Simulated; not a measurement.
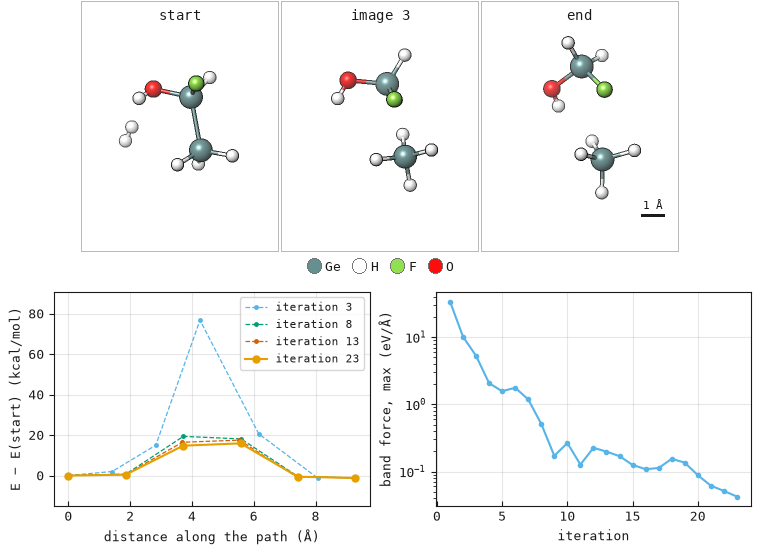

A search for the minimum-energy path of Ge$_{2}$H$_{7}$OF, made up at the start of Ge2H5OF and H2 by the nudged elastic band. Images are numbered from 0 (start) to 5 (end). The plot follows the band through its iterations. The picture is a ball-and-stick view, seen from a free direction.

Level of theory: RKS PBE0/def2-SVP. Run with 4 movable images; no climbing image; force threshold 0.05 eV/Å; iteration limit 60; starting path through a guess of the saddle point.

Question: Did the band converge, and can the barrier be trusted?

Answer: The run is converged, with reservations. The band converged in 23 iterations. The largest component of the band force went from 34 to 0.042 eV/Å. No image climbed, so unless symmetry puts the highest image on the saddle point, the true maximum along this path can be higher. The first iteration put the highest image at 279.8 kcal/mol. The highest point, image 3, lies 15.9 kcal/mol above the start and 17.1 kcal/mol above the end; the end is at −1.2 kcal/mol relative to the start.

Limits of the set-up: the start holds two separate molecules, 2.5 Å apart at their closest, whose relative position is a soft coordinate and is computed without a dispersion correction.

The run took 2.3 min on 4 threads of Intel(R) Xeon(R) 6975P-C (Granite Rapids) (shared host), peak memory 0.37 GiB.
